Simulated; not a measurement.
# Neighbours in CdCl₂, shell by shell

CdCl₂ (space group Fm3̄m, No. 225), with a = 6.369 Å. This is the relaxed structure, by LDA.

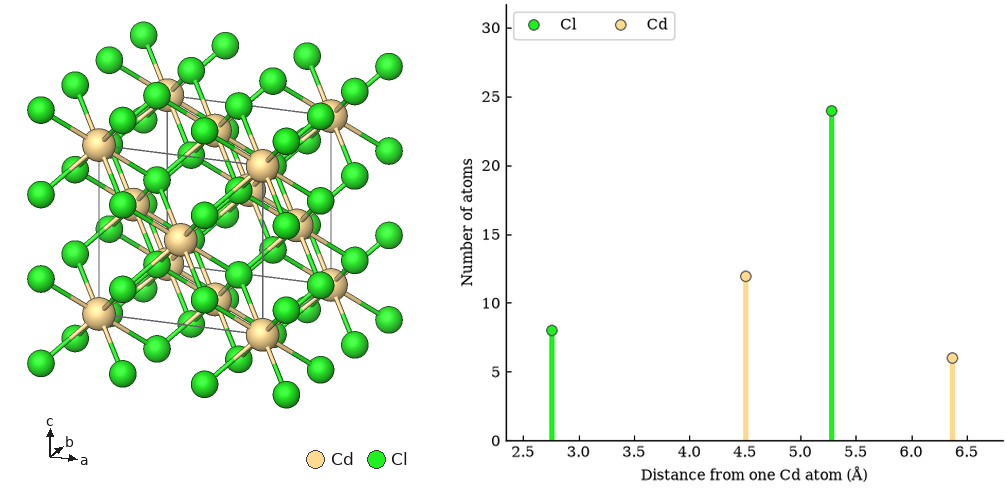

Counting outward from one Cd, the atoms come in shells: 8 Cl at 2.76 Å, 12 Cd at 4.50 Å, 24 Cl at 5.28 Å and 6 Cd at 6.37 Å. These are the distances at which a pair distribution function of the crystal peaks. The nearest other Cd atoms lie 4.50 Å away, 1.63 times as far as the first shell.

| distance (Å) | element | atoms |
| --- | --- | --- |
| 2.758 | Cl | 8 |
| 4.504 | Cd | 12 |
| 5.281 | Cl | 24 |
| 6.369 | Cd | 6 |

The structure was constructed for the calculation and doesn't come from an experiment.

The run (cell relaxation, LDA, CdCl2, 3 atoms, k-mesh 6×6×6, cutoff 420 eV) took 1.8 s on 4 threads of Intel Xeon Platinum 8488C (Sapphire Rapids), shared host.
